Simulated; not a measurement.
## Molecular dynamics of Li3ZnN2 (part 2 of 2)

Continued. System: Li3ZnN2 (disordered cell, 12 atoms in the cell). Method: DFT with PBE, PAW plane waves, no spin polarisation; cutoff 420 eV, 3×3×3 k-mesh, Fermi–Dirac smearing of 0.05 eV. The structure is a generated disordered packing, not a quenched model of a glass.

Geometry of the input (Å; fractional positions):
```
5.2586  -0.4632  -0.3249
0.5125  5.0718  0.1566
-0.5905  -0.3194  4.9303
N  0.9291  0.5844  0.2060
N  0.6124  0.9146  0.1238
N  0.5457  0.4154  0.8974
N  0.4621  0.2420  0.1675
Zn 0.2008  0.8555  0.3785
Zn 0.5463  0.0836  0.6465
Li 0.8258  0.7631  0.8431
Li 0.2442  0.4033  0.4625
Li 0.2603  0.8851  0.8992
Li 0.9015  0.1709  0.1728
Li 0.1547  0.4212  0.9232
Li 0.6995  0.4635  0.4689
```

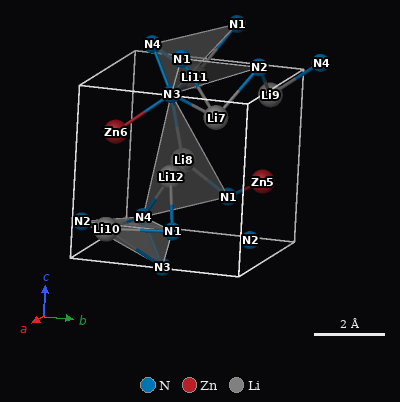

*The geometry at step 17 of the log (polyhedral view of the cell of the calculation, seen slightly off an axis; polyhedra are completed across the faces of the cell; atoms are numbered from 1 in the order of the input).*

```
SCF converged after 9 iterations
Free energy (F): -9399.298684 eV
Harris-Foulkes:  -9399.298684 eV  (|F-HF|=1.78e-9)
Internal energy: -9399.273420 eV  (E = F + TS)
E sigma→0 (E₀):  -9399.286052 eV
Entropy (-TS):   -0.025264 eV (-2.105 meV/atom)
Fermi energy:    6.013841 eV
--- Per-component energies (eV) ---
  E_band       = -522.835005
  E_kinetic    = 915.915774
  E_local      = -5823.378481  (includes V_loc(G=0)·N_el)
  E_nonlocal   = 1205.493472
  E_hartree    = 2301.304503
  E_xc         = -581.795857
  E_vxc        = -495.675535  (∫ρ·V_xc dr)
  E_paw        = -4279.522804  (= ΣΔE_a)
  E_vpaw       = -927.798487  (= ΣTr[D̂ρ^β])
  E_aug_tail   = -0.000294  (compensation charges beyond the density's cutoff)
  E_ewald      = -3137.289731
  E_smearing   = -0.025264  (= −TS)
  E_closure    = -0.000000  (closes the sum)
  Σ components = -9399.298684   (vs F -9399.298684, Δ=0.00e0)
--- Forces (eV/Å), atoms counted from 1 ---
  atom   1  N      0.74711201    -0.56973608     0.23549007
  atom   2  N     -1.11650780     1.86859917    -0.15702525
  atom   3  N      0.02626329     0.41860833    -0.09629070
  atom   4  N      1.22420062    -1.35778497    -0.52767669
  atom   5  Zn    -0.86508097    -0.68223452     0.00924889
  atom   6  Zn     1.55921912    -0.78729363    -0.03746713
  atom   7  Li    -0.70389241    -0.59160970     1.37314326
  atom   8  Li    -0.43907592    -0.00647790    -0.43291544
  atom   9  Li    -0.38271297    -0.51739196     0.43689464
  atom  10  Li    -0.07735131     0.89105804    -0.09928596
  atom  11  Li    -0.74102780     0.33661965     0.25994764
  atom  12  Li     0.76881367     0.99763866    -0.96407925
  max |Σ_I F_I| component: 4.05e-5 eV/Å
--- MD trajectory: 30 steps, t = 0.0 → 15.0 fs ---
  final state: T = 2092.8 K   F+E_penalty+E_count = -9399.29868404 eV   E_kin = 3.246168 eV
```

## File md.tsv
```
# step	time_fs	lagrangian_ev	e_kin_ev	conserved_ev	temperature_k	n_scf	instantaneous_pressure_gpa	pulay_correction_pressure_gpa	volume_ang3	basis_selection	selection_volumetric_strain	selection_max_deviatoric_strain	pulay_correction_read	pulay_correction_kernel_widenings	a_ang	b_ang	c_ang	alpha_deg	beta_deg	gamma_deg	quantum_kinetic_energy_ev	gyration_radius_ang	target_temperature_k	e_deformation_potential
0	0.000000	-9.3960381172e3	4.2655799648e-1	nan	275.0000	11	nan	nan	nan	nan	nan	nan	nan	nan	nan	nan	nan	nan	nan	nan	nan	nan	nan	0.0000000000e0
1	0.500000	-9.3960551320e3	4.3367099497e-1	nan	279.5857	8	nan	nan	nan	nan	nan	nan	nan	nan	nan	nan	nan	nan	nan	nan	nan	nan	nan	0.0000000000e0
2	1.000000	-9.3960801138e3	4.5101478038e-1	nan	290.7672	8	nan	nan	nan	nan	nan	nan	nan	nan	nan	nan	nan	nan	nan	nan	nan	nan	nan	0.0000000000e0
3	1.500000	-9.3961124886e3	4.7219529144e-1	nan	304.4222	8	nan	nan	nan	nan	nan	nan	nan	nan	nan	nan	nan	nan	nan	nan	nan	nan	nan	0.0000000000e0
4	2.000000	-9.3961521456e3	4.9012017918e-1	nan	315.9783	8	nan	nan	nan	nan	nan	nan	nan	nan	nan	nan	nan	nan	nan	nan	nan	nan	nan	0.0000000000e0
5	2.500000	-9.3961993336e3	5.3147645911e-1	nan	342.6405	5	nan	nan	nan	nan	nan	nan	nan	nan	nan	nan	nan	nan	nan	nan	nan	nan	nan	0.0000000000e0
6	3.000000	-9.3962539688e3	5.7678190643e-1	nan	371.8487	5	nan	nan	nan	nan	nan	nan	nan	nan	nan	nan	nan	nan	nan	nan	nan	nan	nan	0.0000000000e0
7	3.500000	-9.3963164651e3	6.5322397831e-1	nan	421.1305	5	nan	nan	nan	nan	nan	nan	nan	nan	nan	nan	nan	nan	nan	nan	nan	nan	nan	0.0000000000e0
8	4.000000	-9.3963876643e3	7.2676255681e-1	nan	468.5405	5	nan	nan	nan	nan	nan	nan	nan	nan	nan	nan	nan	nan	nan	nan	nan	nan	nan	0.0000000000e0
9	4.500000	-9.3964682471e3	8.3048124876e-1	nan	535.4075	5	nan	nan	nan	nan	nan	nan	nan	nan	nan	nan	nan	nan	nan	nan	nan	nan	nan	0.0000000000e0
10	5.000000	-9.3965577161e3	9.2623343287e-1	nan	597.1385	9	nan	nan	nan	nan	nan	nan	nan	nan	nan	nan	nan	nan	nan	nan	nan	nan	nan	0.0000000000e0
11	5.500000	-9.3966546448e3	1.0119444257e0	nan	652.3960	5	nan	nan	nan	nan	nan	nan	nan	nan	nan	nan	nan	nan	nan	nan	nan	nan	nan	0.0000000000e0
12	6.000000	-9.3967586777e3	1.1019648168e0	nan	710.4317	5	nan	nan	nan	nan	nan	nan	nan	nan	nan	nan	nan	nan	nan	nan	nan	nan	nan	0.0000000000e0
13	6.500000	-9.3968709916e3	1.2543828412e0	nan	808.6949	4	nan	nan	nan	nan	nan	nan	nan	nan	nan	nan	nan	nan	nan	nan	nan	nan	nan	0.0000000000e0
14	7.000000	-9.3969900726e3	1.3188118796e0	nan	850.2320	6	nan	nan	nan	nan	nan	nan	nan	nan	nan	nan	nan	nan	nan	nan	nan	nan	nan	0.0000000000e0
15	7.500000	-9.3971155525e3	1.4372596704e0	nan	926.5948	4	nan	nan	nan	nan	nan	nan	nan	nan	nan	nan	nan	nan	nan	nan	nan	nan	nan	0.0000000000e0
16	8.000000	-9.3972477634e3	1.5219850424e0	nan	981.2168	5	nan	nan	nan	nan	nan	nan	nan	nan	nan	nan	nan	nan	nan	nan	nan	nan	nan	0.0000000000e0
17	8.500000	-9.3973861668e3	1.6895668418e0	nan	1089.2561	5	nan	nan	nan	nan	nan	nan	nan	nan	nan	nan	nan	nan	nan	nan	nan	nan	nan	0.0000000000e0
18	9.000000	-9.3975302141e3	1.8402609390e0	nan	1186.4079	5	nan	nan	nan	nan	nan	nan	nan	nan	nan	nan	nan	nan	nan	nan	nan	nan	nan	0.0000000000e0
19	9.500000	-9.3976780347e3	1.9672239095e0	nan	1268.2603	5	nan	nan	nan	nan	nan	nan	nan	nan	nan	nan	nan	nan	nan	nan	nan	nan	nan	0.0000000000e0
20	10.000000	-9.3978293130e3	2.1135884283e0	nan	1362.6208	9	nan	nan	nan	nan	nan	nan	nan	nan	nan	nan	nan	nan	nan	nan	nan	nan	nan	0.0000000000e0
21	10.500000	-9.3979819416e3	2.1832648317e0	nan	1407.5409	5	nan	nan	nan	nan	nan	nan	nan	nan	nan	nan	nan	nan	nan	nan	nan	nan	nan	0.0000000000e0
22	11.000000	-9.3981360333e3	2.3528820565e0	nan	1516.8924	6	nan	nan	nan	nan	nan	nan	nan	nan	nan	nan	nan	nan	nan	nan	nan	nan	nan	0.0000000000e0
23	11.500000	-9.3982928027e3	2.5040586320e0	nan	1614.3552	5	nan	nan	nan	nan	nan	nan	nan	nan	nan	nan	nan	nan	nan	nan	nan	nan	nan	0.0000000000e0
24	12.000000	-9.3984510162e3	2.6497599992e0	nan	1708.2882	4	nan	nan	nan	nan	nan	nan	nan	nan	nan	nan	nan	nan	nan	nan	nan	nan	nan	0.0000000000e0
25	12.500000	-9.3986086407e3	2.7958677264e0	nan	1802.4832	5	nan	nan	nan	nan	nan	nan	nan	nan	nan	nan	nan	nan	nan	nan	nan	nan	nan	0.0000000000e0
26	13.000000	-9.3987622606e3	2.8926778330e0	nan	1864.8962	5	nan	nan	nan	nan	nan	nan	nan	nan	nan	nan	nan	nan	nan	nan	nan	nan	nan	0.0000000000e0
27	13.500000	-9.3989094381e3	2.9594692983e0	nan	1907.9564	5	nan	nan	nan	nan	nan	nan	nan	nan	nan	nan	nan	nan	nan	nan	nan	nan	nan	0.0000000000e0
28	14.000000	-9.3990487467e3	3.0300778852e0	nan	1953.4774	4	nan	nan	nan	nan	nan	nan	nan	nan	nan	nan	nan	nan	nan	nan	nan	nan	nan	0.0000000000e0
29	14.500000	-9.3991787790e3	3.0985995207e0	nan	1997.6530	5	nan	nan	nan	nan	nan	nan	nan	nan	nan	nan	nan	nan	nan	nan	nan	nan	nan	0.0000000000e0
30	15.000000	-9.3992986840e3	3.2461684521e0	nan	2092.7900	9	nan	nan	nan	nan	nan	nan	nan	nan	nan	nan	nan	nan	nan	nan	nan	nan	nan	0.0000000000e0
```

## Trajectory as extended XYZ (Å, eV, eV/Å), 8 of the 31 frames kept, from step=0 to step=30
```
12
Lattice="5.2586 -0.4632 -0.3249 0.5125 5.0718 0.1566 -0.5905 -0.3194 4.9303" Properties=species:S:1:pos:R:3:forces:R:3 step=0 time_fs=0.0 energy=-9396.03812 temperature=275.0
N     5.0635    2.4680    0.8055    3.0227  -0.3896   0.7277
N     3.6159    4.3157    0.5548   -1.2330   2.4279   0.4990
N     2.5527    1.5672    4.3123   -1.7921  -1.1209   0.1175
N     2.4553    0.9597    0.7138    1.2156  -0.3863  -2.7067
Zn    1.2711    4.1252    1.9347   -1.0417  -0.9540  -0.1172
Zn    2.5338   -0.0356    3.0230    0.4920   0.0628   0.7542
Li    4.2360    3.2182    4.0081   -0.9794  -0.6689   1.3437
Li    1.2176    1.7845    2.2642   -0.0988  -0.0796  -0.4932
Li    1.2915    4.0813    4.4875    1.1302  -0.0224   0.5240
Li    4.7260    0.3939    0.5859   -1.4063   0.7919  -0.3546
Li    0.4843    1.7697    4.5671    0.4301  -0.5100   0.7390
Li    3.6388    1.8767    2.1573    0.2606   0.8491  -1.0333
12
Lattice="5.2586 -0.4632 -0.3249 0.5125 5.0718 0.1566 -0.5905 -0.3194 4.9303" Properties=species:S:1:pos:R:3:forces:R:3 step=4 time_fs=2.0 energy=-9396.15215 temperature=316.0
N     5.0878    2.4613    0.8049    2.9050  -0.3514   0.6985
N     3.6205    4.3235    0.5551   -1.3232   2.3987   0.5282
N     2.5383    1.5472    4.3099   -1.7337  -0.9880   0.2261
N     2.4535    0.9646    0.7171    1.2837  -0.4719  -2.8262
Zn    1.2771    4.1299    1.9327   -1.0608  -1.0627  -0.1851
Zn    2.5266   -0.0362    3.0250    0.5671   0.0038   0.7463
Li    4.2281    3.2219    4.0160   -0.9499  -0.7386   1.3514
Li    1.2215    1.7767    2.2606   -0.1428  -0.0223  -0.4938
Li    1.2872    4.0991    4.4768    1.1014  -0.0817   0.5897
Li    4.7295    0.3871    0.5783   -1.3924   0.8560  -0.3107
Li    0.4881    1.7568    4.5657    0.4050  -0.4120   0.7239
Li    3.6307    1.8790    2.1540    0.3407   0.8702  -1.0482
12
Lattice="5.2586 -0.4632 -0.3249 0.5125 5.0718 0.1566 -0.5905 -0.3194 4.9303" Properties=species:S:1:pos:R:3:forces:R:3 step=9 time_fs=4.5 energy=-9396.46825 temperature=535.4
N     5.1291    2.4535    0.8055    2.7164  -0.3428   0.6630
N     3.6200    4.3437    0.5579   -1.4370   2.4174   0.5391
N     2.5174    1.5221    4.3080   -1.6356  -0.8243   0.3936
N     2.4560    0.9735    0.7087    1.4337  -0.6035  -2.9441
Zn    1.2835    4.1346    1.9299   -1.0777  -1.1621  -0.2548
Zn    2.5174   -0.0370    3.0284    0.6866  -0.1009   0.7032
Li    4.2115    3.2157    4.0352   -0.9114  -0.7987   1.3688
Li    1.2290    1.7657    2.2543   -0.2102   0.0361  -0.4987
Li    1.2924    4.1160    4.4653    0.9757  -0.1647   0.6596
Li    4.7222    0.3809    0.5666   -1.3056   0.9340  -0.2493
Li    0.4999    1.7393    4.5702    0.3308  -0.2804   0.6823
Li    3.6240    1.8881    2.1444    0.4342   0.8899  -1.0627
12
Lattice="5.2586 -0.4632 -0.3249 0.5125 5.0718 0.1566 -0.5905 -0.3194 4.9303" Properties=species:S:1:pos:R:3:forces:R:3 step=13 time_fs=6.5 energy=-9396.87099 temperature=808.7
N     5.1703    2.4439    0.8080    2.5053  -0.3402   0.6162
N     3.6140    4.3672    0.5638   -1.5176   2.4393   0.5148
N     2.4952    1.4990    4.3118   -1.5105  -0.6978   0.5685
N     2.4632    0.9804    0.6916    1.5868  -0.7145  -2.9976
Zn    1.2883    4.1374    1.9272   -1.0878  -1.2030  -0.2839
Zn    2.5111   -0.0376    3.0316    0.7978  -0.2103   0.6350
Li    4.1946    3.2063    4.0583   -0.8725  -0.8359   1.3909
Li    1.2365    1.7566    2.2455   -0.2728   0.0585  -0.5027
Li    1.3041    4.1269    4.4615    0.8122  -0.2317   0.6889
Li    4.7059    0.3794    0.5563   -1.1660   0.9917  -0.1980
Li    0.5143    1.7240    4.5758    0.2081  -0.1678   0.6331
Li    3.6193    1.9002    2.1296    0.5169   0.9117  -1.0651
12
Lattice="5.2586 -0.4632 -0.3249 0.5125 5.0718 0.1566 -0.5905 -0.3194 4.9303" Properties=species:S:1:pos:R:3:forces:R:3 step=17 time_fs=8.5 energy=-9397.38617 temperature=1089.3
N     5.2161    2.4344    0.8109    2.2446  -0.3606   0.5686
N     3.6035    4.3986    0.5713   -1.5810   2.4420   0.4399
N     2.4707    1.4757    4.3217   -1.3332  -0.5880   0.7166
N     2.4749    0.9840    0.6653    1.7308  -0.8201  -2.9379
Zn    1.2928    4.1390    1.9245   -1.0897  -1.2002  -0.2882
Zn    2.5060   -0.0389    3.0353    0.9425  -0.3324   0.5518
Li    4.1735    3.1888    4.0892   -0.8424  -0.8331   1.4146
Li    1.2458    1.7441    2.2365   -0.3393   0.0811  -0.5127
Li    1.3167    4.1377    4.4613    0.6092  -0.2937   0.6958
Li    4.6837    0.3850    0.5459   -0.9669   1.0259  -0.1583
Li    0.5309    1.7098    4.5834    0.0356  -0.0536   0.5728
Li    3.6178    1.9177    2.1075    0.5900   0.9326  -1.0629
12
Lattice="5.2586 -0.4632 -0.3249 0.5125 5.0718 0.1566 -0.5905 -0.3194 4.9303" Properties=species:S:1:pos:R:3:forces:R:3 step=21 time_fs=10.5 energy=-9397.98194 temperature=1407.5
N     5.2692    2.4243    0.8123    1.8877  -0.3950   0.5065
N     3.5886    4.4348    0.5808   -1.5592   2.3999   0.3152
N     2.4464    1.4507    4.3347   -1.0806  -0.4484   0.7802
N     2.4913    0.9846    0.6317    1.7981  -0.9284  -2.6731
Zn    1.2969    4.1396    1.9218   -1.0700  -1.1319  -0.2640
Zn    2.5010   -0.0411    3.0399    1.1135  -0.4512   0.4267
Li    4.1450    3.1661    4.1262   -0.7954  -0.8051   1.4415
Li    1.2552    1.7320    2.2256   -0.3912   0.0826  -0.5131
Li    1.3322    4.1472    4.4652    0.3485  -0.3644   0.6765
Li    4.6600    0.4008    0.5333   -0.7440   1.0164  -0.1303
Li    0.5464    1.6936    4.5925   -0.1653   0.0735   0.4900
Li    3.6179    1.9410    2.0793    0.6578   0.9519  -1.0562
12
Lattice="5.2586 -0.4632 -0.3249 0.5125 5.0718 0.1566 -0.5905 -0.3194 4.9303" Properties=species:S:1:pos:R:3:forces:R:3 step=26 time_fs=13.0 energy=-9398.76226 temperature=1864.9
N     5.3398    2.4116    0.8150    1.3091  -0.4688   0.3878
N     3.5624    4.4878    0.5945   -1.3907   2.2052   0.0795
N     2.4163    1.4176    4.3546   -0.5940  -0.1215   0.5500
N     2.5157    0.9809    0.5802    1.6623  -1.1099  -1.8289
Zn    1.3013    4.1388    1.9182   -0.9893  -0.9382  -0.1572
Zn    2.4953   -0.0449    3.0463    1.3519  -0.6154   0.2095
Li    4.1035    3.1317    4.1852   -0.7423  -0.7188   1.4381
Li    1.2642    1.7171    2.2114   -0.4303   0.0511  -0.4854
Li    1.3496    4.1563    4.4773   -0.0254  -0.4473   0.5812
Li    4.6258    0.4306    0.5167   -0.4134   0.9579  -0.1115
Li    0.5658    1.6763    4.6106   -0.4640   0.2274   0.3587
Li    3.6203    1.9792    2.0366    0.7261   0.9783  -1.0217
12
Lattice="5.2586 -0.4632 -0.3249 0.5125 5.0718 0.1566 -0.5905 -0.3194 4.9303" Properties=species:S:1:pos:R:3:forces:R:3 step=30 time_fs=15.0 energy=-9399.29868 temperature=2092.8
N     5.3961    2.4015    0.8196    0.7471  -0.5697   0.2355
N     3.5364    4.5344    0.6058   -1.1165   1.8686  -0.1570
N     2.3911    1.3907    4.3705    0.0263   0.4186  -0.0963
N     2.5381    0.9735    0.5344    1.2242  -1.3578  -0.5277
Zn    1.3031    4.1369    1.9154   -0.8651  -0.6822   0.0092
Zn    2.4918   -0.0472    3.0517    1.5592  -0.7873  -0.0375
Li    4.0683    3.0992    4.2422   -0.7039  -0.5916   1.3731
Li    1.2690    1.7053    2.1978   -0.4391  -0.0065  -0.4329
Li    1.3649    4.1621    4.4920   -0.3827  -0.5174   0.4369
Li    4.5932    0.4589    0.4994   -0.0774   0.8911  -0.0993
Li    0.5812    1.6668    4.6254   -0.7410   0.3366   0.2599
Li    3.6247    2.0171    1.9993    0.7688   0.9976  -0.9641
```

## Results in brief

| quantity | value |
| --- | --- |
| outcome | finished |
| mean temperature over the second half | 1543 K |
| trajectory | 30 steps, 15 fs |
| ensemble | nvt_langevin |
| temperature in the input | 300.0 K |
| time step | 0.5 fs |
| electrons treated | 62 |
| potential energy (free energy of the electrons) (last step) | −9399.2987 eV |
| Fermi energy (last step) | 6.014 eV |
| largest force (length of the vector) (last step) | 2.182 eV/Å |
| wall time | 88 s (CPU time 2.8 min) |
| peak memory | 0.47 GiB |

## Notes

So short a trajectory is not equilibrated. The logged temperature at the start can lie below the typed one, since it is counted over all degrees of freedom. The mean temperature stays far from the 300 K of the thermostat over the second half: the run isn't equilibrated.

Hardware: 2 threads of Intel Xeon Platinum 8375C (Ice Lake). The host was shared, and the program was a development build.
